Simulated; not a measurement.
# What LaH3 (model cell, started as ReO3 type) distorts into, part 3 of 3

Aim: this structure of LaH3 (model cell, started as ReO3 type) is to be tested for unstable modes, and one is followed downhill.

DFT PBE, scalar-relativistic, plane waves, PAW.

So far. Step 5 (Energy along the mode, all amplitudes (two of the runs …): The lowest of the steps tried is at 0.32 Å, 3.86 meV/atom below the parent; the bottom of the well need not coincide with a step. Step 7 (The new phase in its own primitive cell): The largest force component left is 0.34 meV/Å and the pressure is 0.001 GPa, within the tolerances set. The cell now holds 16.09 Å³/atom. The relaxed cell has a, b, c = 4.373, 7.208, 4.083 Å (conventional setting).

The structure was built from a prototype and need not be the compound's stable phase.

**8. Modes of the new phase, k-mesh 6×8×8**

A relaxed structure may still be a saddle point, so its zone-centre modes are computed. The response to a homogeneous field gives the Born charges and the dielectric tensor, and its change with displacement the Raman tensors.

Contents of input.yaml:

```yaml
crystal:
  lattice:
    - [4.3727598411, 0.0, 0.0]
    - [0.0, 3.6040780993, 2.0413730829]
    - [0.0, -3.6040780993, 2.0413730829]
  atoms:
    - { symbol: La, position: [0.0, 0.0748588461, 0.0748588461] }
    - { symbol: H, position: [0.5, 0.2766443264, 0.2766443264] }
    - { symbol: H, position: [0.0, 0.4061170759, 0.7423797516] }
    - { symbol: H, position: [0.0, 0.7423797516, 0.4061170759] }
kpoints:
  mp_grid: { grid: [6, 8, 8] }
hamiltonian:
  xc: pbe
scf:
  occupations: { method: fixed }
output:
  eigenvalues: true
phonons:
  method: dfpt
  dielectric: true
  rigid_motions: translations
  raman: true
```

On the command line:

```sh
$ dft run input.yaml --threads 4 --pin off --max-ram 7168MiB --backend cpu --events-out ev --progress --plain --runs-dir out
```

Numbers of over 12 decimals in the logs are rounded to 6 here.

The log of the run:

```text
[...]
Crystal: 4 atoms, lattice volume = 64.343 Å³
Basis set: ecut = 420 eV, 1225 PW (Γ), exchange–correlation on 60×60×60 points (8 copies of the dense FFT grid, shifted against one another)
Bands: 11, of which v1, the nominal top of the filled ones, is band 7 counted from 1 (6 counted from 0)
Symmetry: 4 space group operations
k-points: 196 of 384 (irreducible under 1 space group operation, time reversal used)
[...]
SCF iter   1: F=—  HF=-6299.119626 eV  |F-HF|=—  |Δ(HF+E_count)|=         —  Δρ=4.42e-3  dr2=1.14e-2  ethr=1.77e-3  ⟨swp⟩=3.1  Hψ=10124  notcnv=0  defer=216
[...]
SCF iter   8: F=-6299.120274 eV  HF=-6299.120274 eV  |F-HF|=1.27e-11  |Δ(HF+E_count)|=  7.51e-10  Δρ=8.94e-8  dr2=5.27e-12  ethr=1.00e-12  ⟨swp⟩=8.3  Hψ=13871  notcnv=0
SCF 1 converged in 8 iterations: F = -6299.120274 eV  dr2 = 5.27e-12
[...]
NSCF: frozen V_eff on 2 k-points
DFPT response loops at Γ: preconditioner auto → none (the input reference at scf.mixing.eps_inf says where Resta's filter doesn't serve); β = 0.50; Broyden in place of MSR1
── the response to a field inside a basis, on 10×12×12 k-points: an SCF that follows is theirs, and a resumed run solves both again ──
Bands: 8, of which v1, the nominal top of the filled ones, is band 7 counted from 1 (6 counted from 0)
k-points: 210
[...]
Eigensolver: Dense (210 Hₖ)
SCF iter   1: F=—  HF=-6299.120284 eV  |F-HF|=—  |Δ(HF+E_count)|=         —  Δρ=2.43e-4  dr2=7.27e-6  ethr=1.00e-1
[...]
SCF iter   5: F=-6299.120295 eV  HF=-6299.120295 eV  |F-HF|=4.73e-11  |Δ(HF+E_count)|=  5.91e-10  Δρ=3.70e-7  dr2=6.29e-11  ethr=2.33e-11
SCF 1 converged in 5 iterations: F = -6299.120295 eV  dr2 = 6.29e-11
[...]
WARN: field response: ε∞ stands inside a basis, on 10×12×12 points; the force constants stand on the 6×8×8 k-mesh, whose period is 13.91 times the interband length at k = (0.0000, 0.0000, 0.0000), direct gap 2.520 eV, under 14: take them and everything formed from them as unconverged, and compare with a denser kpoints.mp_grid
SCF converged after 8 iterations
Free energy (F): -6299.120274 eV
[...]
Internal energy: -6299.120274 eV  (E = F + TS)
E sigma→0 (E₀):  -6299.120274 eV
Fermi energy:    4.443417 eV
[...]
--- Band table (eV; the first three rows and the last of 196) ---
  k-point 0: bands = [... 3 lower, -10.5484, -0.1960, 1.8804, 4.3752, 6.8949, 7.0893, 7.3986, 7.4714]
  k-point 1: bands = [... 3 lower, -10.6012, 0.1120, 1.9627, 3.7992, 7.0910, 7.3890, 7.3931, 7.4536]
  k-point 2: bands = [... 3 lower, -10.6504, 0.8531, 2.1375, 3.0549, 7.3161, 7.3673, 7.3727, 7.5172]
  k-point 195: bands = [... 3 lower, -10.6318, 1.8069, 3.3872, 3.5193, 5.3263, 7.2984, 7.4624, 7.6152]
--- Phonons (Γ-DFPT): 9 representative perturbations + reference, on 196 of 384 k-points (Σ response iterations 27) ---
  k mesh reduced under 1 symmetry operation, with k and −k counted as one. Each operation leaves every solved perturbation unchanged. A smaller set is not considered because the run solves the response to a homogeneous field
  ASR residual: 4.393e-5 → 0.000e0 eV/Å²; symmetrization residual: 2.047e-7 eV/Å²
  ASR residual per site (eV/Å²): 2.53e-5 4.39e-5 1.44e-5 1.44e-5
[...]
ε∞ (high-frequency dielectric tensor):
        4.372038     0.000000     0.000000
        0.000000     5.274978     0.000000
        0.000000     0.000000     5.249462
  ε⁰ (static dielectric tensor: ions relaxed, cell fixed):
       10.045301    -0.000000    -0.000000
       -0.000000   636.169496     0.000000
       -0.000000     0.000000    10.605669
  ε⁰ − ε∞ (ionic part):
        5.673263    -0.000000    -0.000000
       -0.000000   630.894518     0.000000
       -0.000000     0.000000     5.356206
  softest optical mode at Γ: 25.34 cm⁻¹; the repairs (sum rule, projections) moved no ω² at Γ by more than (3.54 cm⁻¹)²
  Born effective charges Z* (e; rows j = field, columns β = displacement):
    site 0:
         2.77999    0.00000    0.00000
         0.00000    3.67916    0.00000
        -0.00000    0.00000    3.49668
    site 1:
        -1.68257    0.00000    0.00000
         0.00000   -0.72638    0.00000
        -0.00000    0.00000   -0.64109
    site 2:
        -0.54871    0.00000   -0.00000
         0.00000   -1.47639   -0.00392
         0.00000    0.00192   -1.42780
    site 3:
        -0.54871    0.00000   -0.00000
         0.00000   -1.47639    0.00392
        -0.00000   -0.00192   -1.42780
  Z* charge neutrality: 8.810e-4 e pre-enforcement
  solved inside a basis spanned on kpoints, on 10×12×12 k-points transformed towards the longest dipole: ε∞ is read to err by 1.7e-2, Z* by 2.1e-2 e (field_mesh: kpoints solves on kpoints); Z* is corrected for what the basis lacks
  Raman tensors (in the event stream and the table raman_tensors.tsv): an entry may err by 7.9e-3 Å², one of the second-order susceptibility by 6.2e-2 pm/V (basis, points and sum rule); their sum over the sites missed zero by 1.810e-4 Å² ahead of its enforcement
  optical modes at Γ without the LO–TO term, one row a degenerate level:
      ω (cm⁻¹)  modes    IR ((D/Å)²/amu)  static Raman (Å⁴/amu)  depolarisation
         25.34      1            12.1217                41.0178           0.750
        299.66      1             0.0000                 1.4372           0.750
        386.37      1            17.5763                10.9206           0.750
        605.25      1             8.5966               416.4263           0.052
        796.57      1           101.9425                 0.1744           0.750
        834.28      1            96.1004                 3.9260           0.506
       1079.90      1            62.2852               174.7078           0.750
       1118.45      1             0.0582               242.2985           0.734
       1144.83      1             0.0390               237.6853           0.750
  optical modes at Γ + LO–TO along q̂ = [1.0000, 0.0000, 0.0000]:
      ω (cm⁻¹)  modes    IR ((D/Å)²/amu)  static Raman (Å⁴/amu)  depolarisation
         25.34      1            12.1217                41.0178           0.750
        299.66      1             0.0000                 1.4372           0.750
        487.46      1             7.4833                 0.3486           0.750
        605.25      1             8.5966               416.4263           0.052
        796.57      1           101.9425                 0.1744           0.750
        834.28      1            96.1004                 3.9260           0.506
       1118.45      1             0.0582               242.2985           0.734
       1144.83      1             0.0390               237.6853           0.750
       1297.44      1            72.3782                78.9773           0.750
  optical modes at Γ + LO–TO along q̂ = [0.0000, 1.0000, 0.0000]:
      ω (cm⁻¹)  modes    IR ((D/Å)²/amu)  static Raman (Å⁴/amu)  depolarisation
        193.36      1             2.7337                18.4786           0.750
        299.66      1             0.0000                 1.4372           0.750
        386.37      1            17.5763                10.9206           0.750
        605.25      1             8.5966               416.4263           0.052
        834.28      1            96.1004                 3.9260           0.506
       1079.90      1            62.2852               174.7078           0.750
       1118.45      1             0.0582               242.2985           0.734
       1139.95      1            45.8619               340.3555           0.750
       1151.50      1            65.5075                 3.7703           0.750
  optical modes at Γ + LO–TO along q̂ = [0.0000, 0.0000, 1.0000]:
      ω (cm⁻¹)  modes    IR ((D/Å)²/amu)  static Raman (Å⁴/amu)  depolarisation
         25.34      1            12.1217                41.0178           0.750
        299.66      1             0.0000                 1.4372           0.750
        386.37      1            17.5763                10.9206           0.750
        620.26      1             0.9508               344.7400           0.036
        796.57      1           101.9425                 0.1744           0.750
       1079.90      1            62.2852               174.7078           0.750
       1117.43      1             2.2174               230.3000           0.750
       1144.83      1             0.0390               237.6853           0.750
       1158.19      1           101.5870               201.8727           0.264
```

Elapsed: 2.1 min, on 4 threads of Arm Neoverse V2, shared host; peak memory 1.4 GiB; 8.1 min of CPU time.

Numbers from this step:

```
sum-rule residual before enforcement                    : 4.39e-5 eV/Å²
miss of the charge sum rule                             : 8.81e-4 e
estimated error of the dielectric tensor                : 0.01687
estimated error of the Born charges                     : 0.02100 e
point group                                             : mm2
highest optical mode at the zone centre (no LO-TO term) : 1145 cm⁻¹
lowest optical zone-centre mode                         : 25.34 cm⁻¹
mean high-frequency dielectric constant                 : 4.965
largest Born charge (third of the trace)                : 3.319 e
mean static dielectric constant                         : 218.9
top of the zone-centre spectrum with the field          : 1297 cm⁻¹
```

Without the LO-TO term. Patterns of degenerate modes are one choice out of their space. Modes at Γ, with each element's share of the kinetic energy:

| mode | frequency (cm⁻¹) | symmetry | La % | H % |
| --- | --- | --- | --- | --- |
| 1 | 0.0 | acoustic | 98 | 2 |
| 2 | 0.0 | acoustic | 98 | 2 |
| 3 | 0.0 | acoustic | 98 | 2 |
| 4 | 25.3 | B2 | 1 | 99 |
| 5 | 299.7 | A2 | 0 | 100 |
| 6 | 386.4 | B1 | 2 | 98 |
| 7 | 605.2 | A1 | 1 | 99 |
| 8 | 796.6 | B2 | 1 | 99 |
| 9 | 834.3 | A1 | 1 | 99 |
| 10 | 1079.9 | B1 | 1 | 99 |
| 11 | 1118.5 | A1 | 0 | 100 |
| 12 | 1144.8 | B2 | 0 | 100 |

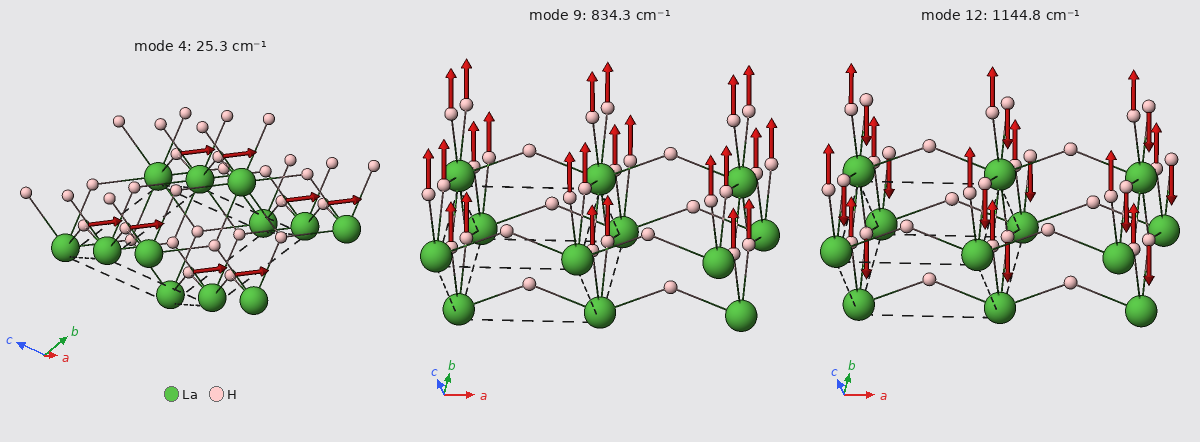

Displacement patterns of modes 4, 9 and 12 at Γ; arrows are exaggerated. 2×2×2 cells are drawn. Some periodic images of atoms are drawn too.

Optical modes at the zone centre, without and with the macroscopic field of the longitudinal modes; each column is sorted by frequency, so a row need not hold one and the same mode. Modes with and without the field, by row:

| rank among optical modes | no field (cm⁻¹) | q along (1, 0, 0) (cm⁻¹) | q along (0, 1, 0) (cm⁻¹) | q along (0, 0, 1) (cm⁻¹) |
| --- | --- | --- | --- | --- |
| 1 | 25.3 | 25.3 | 193.4 | 25.3 |
| 2 | 299.7 | 299.7 | 299.7 | 299.7 |
| 3 | 386.4 | 487.5 | 386.4 | 386.4 |
| 4 | 605.2 | 605.2 | 605.2 | 620.3 |
| 5 | 796.6 | 796.6 | 834.3 | 796.6 |
| 6 | 834.3 | 834.3 | 1080 | 1080 |
| 7 | 1080 | 1118 | 1118 | 1117 |
| 8 | 1118 | 1145 | 1140 | 1145 |
| 9 | 1145 | 1297 | 1152 | 1158 |

Born charge (rows field, columns displacement) (e), principal values of the symmetric part by kind of site:

| atom | atoms with these values | low | middle | high | mean |
| --- | --- | --- | --- | --- | --- |
| La1 | 1 | 2.78 | 3.50 | 3.68 | 3.32 |
| H2 | 1 | -1.68 | -0.73 | -0.64 | -1.02 |
| H3 | 2 | -1.48 | -1.43 | -0.55 | -1.15 |

In full for H2:

```
-1.68  0.00  0.00
 0.00 -0.73  0.00
 0.00  0.00 -0.64
```

High-frequency dielectric tensor:

```
4.37 0.00 0.00
0.00 5.28 0.00
0.00 0.00 5.25
```

Static dielectric tensor (ions relaxed, fixed cell):

```
 10.0   0.0   0.0
  0.0 636.2   0.0
  0.0   0.0  10.6
```

Transverse modes. Lines of the infrared spectrum (strongest = 100):

| position (cm⁻¹) | label | relative intensity |
| --- | --- | --- |
| 25 | B2 | 12 |
| 300 | A2 | 0.0 |
| 386 | B1 | 17 |
| 605 | A1 | 8.4 |
| 797 | B2 | 100 |
| 834 | A1 | 94 |
| 1080 | B1 | 61 |
| 1118 | A1 | 0.1 |
| 1145 | B2 | 0.0 |

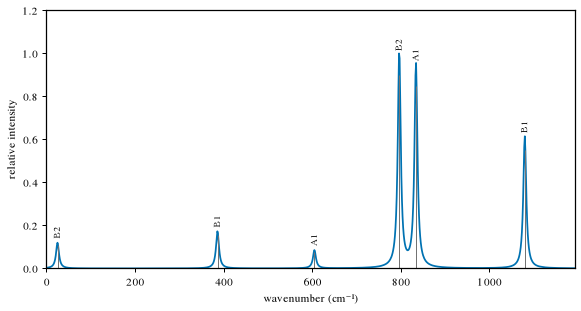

The infrared spectrum, broadened with Lorentzians of width 8 cm⁻¹; bars mark the lines.

Activity x (w_L - w)^4 (n + 1)/w, 532 nm, 300 K; the tensors are static ones, while 532 nm light lies above the computed direct gap, where resonance would change the heights; modes without the macroscopic field alone. Raman lines, with heights relative to the strongest:

| position (cm⁻¹) | label | relative intensity |
| --- | --- | --- |
| 25 | B2 | 100 |
| 300 | A2 | 0.0 |
| 386 | B1 | 0.2 |
| 605 | A1 | 4.5 |
| 797 | B2 | 0.0 |
| 834 | A1 | 0.0 |
| 1080 | B1 | 0.9 |
| 1118 | A1 | 1.2 |
| 1145 | B2 | 1.1 |

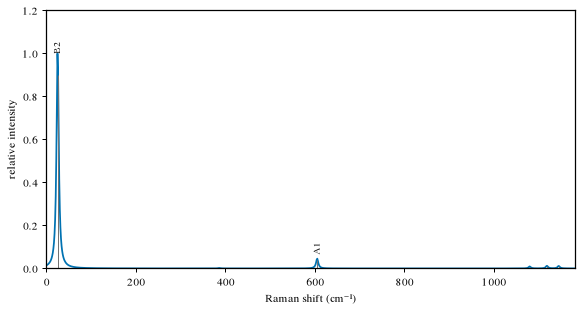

The Raman spectrum, broadened with Lorentzians of width 6 cm⁻¹; bars mark the lines.

Before it was imposed, the acoustic sum rule was missed by 4.4e-5 eV/Å² and the charge sum rule by 8.8e-4 e. Small misses are needed for a sound result but don't prove that mesh and cutoff are converged. The lowest optical mode is real, 25.3 cm⁻¹.

The log warns of the k mesh: “the force constants stand on the 6×8×8 k-mesh, whose period is 13.91 times the interband length at k = (0.0000, 0.0000, 0.0000), direct gap 2.520 eV, under 14: take them and everything formed from them as unconverged”.

**9. What came out**

| Item | Value |
| --- | --- |
| unstable mode of the parent | q = (0, 0, 0), 254i cm⁻¹ |
| depth at the lowest point sampled | 3.86 meV/atom |
| largest atomic shift at that point | 0.32 Å |
| space group reached (within 0.01 Å) | Amm2 |
| energy gained over the parent (first relaxation, on the mesh of the frozen mode) | 224 meV/atom |
| volume per atom, phase reached | 16.1 Å³ |
| gap on the k-mesh, phase reached | 0.883 eV |
| lowest optical zone-centre mode, phase reached | 25.3 cm⁻¹ |
| highest optical mode at the zone centre (no LO-TO term), phase reached | 1145 cm⁻¹ |

What this shows: Along this mode the structure falls into Amm2, 224 meV/atom below the parent. At the parent's cell the well is 3.86 meV/atom deep on the steps tried, with its lowest point at a shift of 0.32 Å. Relaxing atoms and cell changes the gain by +220.50 meV/atom against the lowest step (energies at zero smearing). Most of the total comes from this relaxation. The new phase has no imaginary mode at the zone centre of its cell; other wavevectors were not checked. Of the 6 patterns followed to their end from this parent, this one ends 12.2 meV/atom above the lowest, Cmcm. Each path keeps the symmetry of its pattern, so a lower phase may lie along a pattern not tried. With the field response the log warns that the k mesh is coarse for the force constants too, so the frequencies may not be converged. Spin-orbit coupling is left out, which can matter for the heavy elements here. The starting cell was built on a prototype and not taken from a measurement, so the phase need not exist.

[Logs are printed without paths, hosts, clocks, repeated set-up lines and the standing remarks that a program may print on its own settings, such as how far it seeks lower states.]

[Hosts, paths, dates, database ids (printed as entryN), source tags and the programs' standing remarks are cut or masked in the printed files.]
